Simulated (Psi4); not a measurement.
**C2HNS (n.equiv.cchs): PBE/cc-pCVTZ (density fitting, sweep point 4)**

What is the vertical ionisation energy of C2HNS (n.equiv.cchs) at PBE/cc-pCVTZ (density fitting, sweep point 4)? 

Program for the calculation: Psi4 1.11.

## (1) The structure to begin with

The species is C2HNS (5 atoms), meant as a singlet with charge 0. SMILES: `N#CC=S`. Geometry: relaxed at GFN2-xTB.

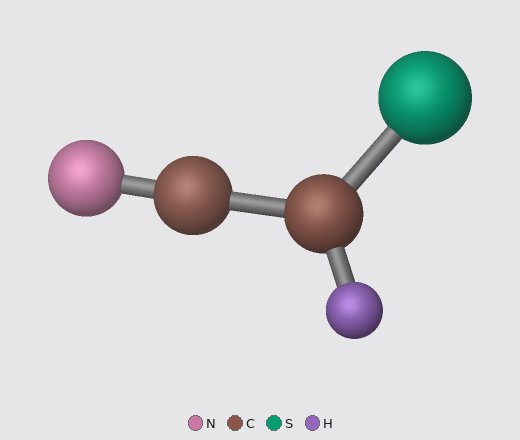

The structure, seen from a chosen angle (nitrogen pink, carbon brown, sulfur teal, hydrogen purple).

## (2) The energy at PBE/cc-pCVTZ (density fitting, sweep point 4)

The input, job.dat:

```
memory 1.6 GB

molecule system {
  0 1
  N     -1.99056191    -0.17831456     3.27661502
  C     -0.83992657    -0.18445617     1.43704223
  C      0.55930224    -0.13555005    -0.81127832
  S      0.73279800     2.36639064    -2.58087456
  H      1.53840714    -1.86808876    -1.32150438
  units bohr
  symmetry c1
}

set globals {
  basis                cc-pCVTZ
  puream               true
  scf_type             df
  dft_radial_points    99
  dft_spherical_points 590
}

result, w = energy("pbe", return_wfn=True)
print_variables()
```

The run is started by

```
psi4 job.dat job.out -n 1
```

job.out, cut to the lines that bear on the results:

```text
[...]
  Running in c1 symmetry.
[...]
  Nuclear repulsion =  117.364669795645924
[...]
  Multiplicity = 1
[...]
  Nalpha       = 18
  Nbeta        = 18
[...]
    Number of basis functions: 202
[...]
   @DF-RKS iter   1:  -528.99336358418907    2.11588e-02   4.78846e-03 ADIIS/DIIS
[...]
   @DF-RKS iter  10:  -529.44634510828541   -3.29229e-07   4.59869e-07 DIIS
[...]
    Orbital Energies [Eh]
    ---------------------
    Doubly Occupied:
       1A    -88.076137     2A    -14.015010     3A    -10.003643
       4A     -9.948316     5A     -7.705917     6A     -5.727477
       7A     -5.725085     8A     -5.715269     9A     -0.864507
      10A     -0.779350    11A     -0.629927    12A     -0.497838
      13A     -0.408276    14A     -0.381226    15A     -0.341997
      16A     -0.326723    17A     -0.303464    18A     -0.232602
[...]
  @DF-RKS Final Energy:  -529.44634510828541
   => Energetics <=
    Nuclear Repulsion Energy =            117.3646697956459235
    One-Electron Energy =                -959.4039378533033187
    Two-Electron Energy =                 355.9902133267966065
    DFT Exchange-Correlation Energy =     -43.3972903774246248
    Empirical Dispersion Energy =           0.0000000000000000
    VV10 Nonlocal Energy =                  0.0000000000000000
    Total Energy =                       -529.4463451082854135
[...]
 Multipole Moments:
 ------------------------------------------------------------------------------------
     Multipole            Electronic (a.u.)      Nuclear  (a.u.)        Total (a.u.)
 ------------------------------------------------------------------------------------
 L = 1.  Multiply by 2.5417464519 to convert [e a0] to [Debye]
 Dipole X            :         -0.2534759            0.8213372            0.5678613
 Dipole Y            :          1.0173690           -1.3765401           -0.3591710
 Dipole Z            :         -0.2118146           -0.4784753           -0.6902899
 Magnitude           :                                                    0.9633122
[...]
```

Run time: 20 s. Hardware: 1 thread of Intel Xeon Platinum 8488C (Sapphire Rapids), shared host; peak memory 0.94 GiB.

## (3) The doublet cation, same level

The input, input.in:

```
memory 1.6 GB

molecule {
  1 2
  N     -1.99056191    -0.17831456     3.27661502
  C     -0.83992657    -0.18445617     1.43704223
  C      0.55930224    -0.13555005    -0.81127832
  S      0.73279800     2.36639064    -2.58087456
  H      1.53840714    -1.86808876    -1.32150438
  units bohr
  symmetry c1
}

set {
  basis                cc-pCVTZ
  reference            uks
  puream               true
  scf_type             df
  dft_radial_points    99
  dft_spherical_points 590
  maxiter              150
}

result = energy('pbe')
```

The run is started by

```
psi4 -n 1 input.in input.out
```

input.out, cut to the lines that bear on the results:

```text
[...]
  Running in c1 symmetry.
[...]
  Nuclear repulsion =  117.364669795645924
[...]
  Multiplicity = 2
[...]
  Nalpha       = 18
  Nbeta        = 17
[...]
    Number of basis functions: 202
[...]
   @DF-UKS iter   1:  -528.53690363722865    4.77619e-01   4.88644e-03 DIIS/ADIIS
[...]
   @DF-UKS iter  13:  -529.08453793081003   -8.60161e-08   5.03884e-07 DIIS
[...]
   @S^2 Observed:                7.604179491E-01
[...]
    Orbital Energies [Eh]
    ---------------------
    Alpha Occupied:
       1A    -88.413607     2A    -14.250572     3A    -10.268274
       4A    -10.178349     5A     -8.038270     6A     -6.062291
       7A     -6.053938     8A     -6.053338     9A     -1.096102
      10A     -1.058579    11A     -0.902972    12A     -0.757527
      13A     -0.689077    14A     -0.625415    15A     -0.564898
      16A     -0.552946    17A     -0.550335    18A     -0.546777
    Alpha Virtual:
      19A     -0.429181    20A     -0.270348    21A     -0.233367
      22A     -0.203838    23A     -0.144638    24A     -0.130249
      25A     -0.069742    26A     -0.050256    27A     -0.032485
[...]
  @DF-UKS Final Energy:  -529.08453793081003
   => Energetics <=
    Nuclear Repulsion Energy =            117.3646697956459235
    One-Electron Energy =                -949.5964899174578022
    Two-Electron Energy =                 346.2266885081475039
    DFT Exchange-Correlation Energy =     -43.0794063171456543
    Empirical Dispersion Energy =           0.0000000000000000
    VV10 Nonlocal Energy =                  0.0000000000000000
    Total Energy =                       -529.0845379308100291
[...]
 Multipole Moments:
 ------------------------------------------------------------------------------------
     Multipole            Electronic (a.u.)      Nuclear  (a.u.)        Total (a.u.)
 ------------------------------------------------------------------------------------
 L = 1.  Multiply by 2.5417464519 to convert [e a0] to [Debye]
 Dipole X            :          0.0558186            0.8213372            0.8771558
 Dipole Y            :          1.3231068           -1.3765401           -0.0534333
 Dipole Z            :         -0.8856245           -0.4784753           -1.3640998
 Magnitude           :                                                    1.6226601
[...]
```

Run time: 33 s. Hardware: 1 thread of Intel Xeon Platinum 8488C (Sapphire Rapids), shared host; peak memory 0.96 GiB.

## (4) Summary of results

At PBE/cc-pCVTZ (density fitting, sweep point 4):

| quantity | value |
| --- | --- |
| singlet C2HNS: total energy | -529.44635 Eh |
| singlet C2HNS: dipole moment | 2.45 D |
| singlet C2HNS: HOMO energy | -6.33 eV |
| singlet C2HNS: LUMO energy | -4.78 eV |
| singlet C2HNS: HOMO–LUMO gap | 1.55 eV |
| doublet cation: total energy | -529.08454 Eh |
| doublet cation: HOMO energy (highest over α and β) | -14.88 eV |
| doublet cation: LUMO energy (lowest over α and β) | -13.25 eV |
| doublet cation: ⟨S²⟩ | 0.760 |
| vertical ionisation energy (to the doublet cation) | 9.845 eV |

In words: The vertical ionisation energy comes to 9.85 eV (950 kJ/mol). −ε(HOMO) before ionisation, 6.33 eV, is 3.52 eV below this ionisation energy.
